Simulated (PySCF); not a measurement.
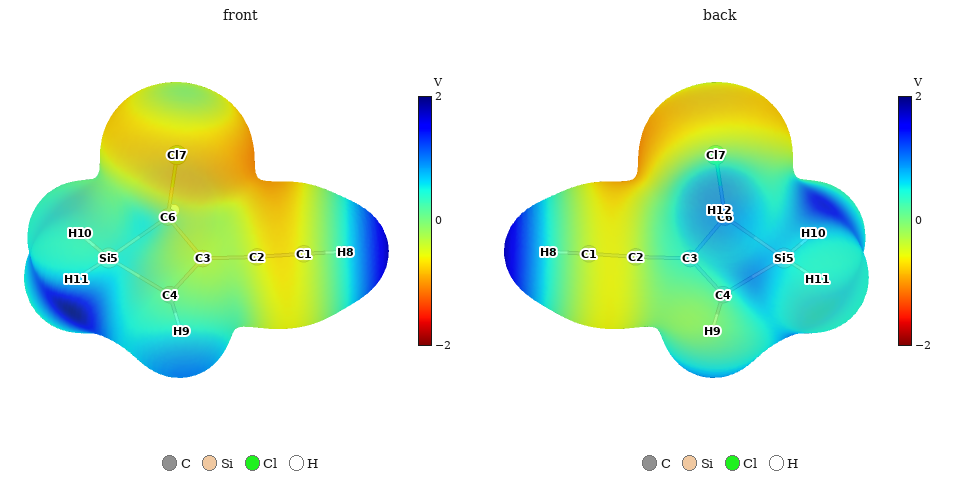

*C₅H₅ClSi. The molecular electrostatic potential painted on the density surface at 0.002 e/bohr³, seen from the front and from behind; the colour scale runs from red (negative) to blue (positive).*

Geometry: GFN2-xTB.

Level of theory: PySCF 2.14.0, PBE0/pcSseg-1, SCF density, gas phase, non-relativistic.

```xyz
12

C     2.9629   -0.5196    0.1431
C     1.7655   -0.4292    0.0742
C     0.3760   -0.2740    0.0056
C    -0.6124   -1.1931    0.0053
Si   -2.0136    0.0643   -0.0657
C    -0.3376    1.0516   -0.0872
Cl   -0.0095    2.1030    1.3262
H     4.0062   -0.6142    0.2023
H    -0.4857   -2.2629    0.0337
H    -2.7988    0.2781    1.1418
H    -2.7911    0.1578   -1.2988
H    -0.0608    1.6377   -0.9625
```

Describe the electrostatic potential map.

The most negative region (about −1.0 V) lies over Cl7, the most positive (about +1.8 V) over Si5.

Run time: the PBE0/pcSseg-1 NMR shielding run behind this (12 atoms in its input) needed 22 s of wall time on one thread of Arm Neoverse V2, with a peak memory of 0.73 GiB. The host was shared, so the time is rough.
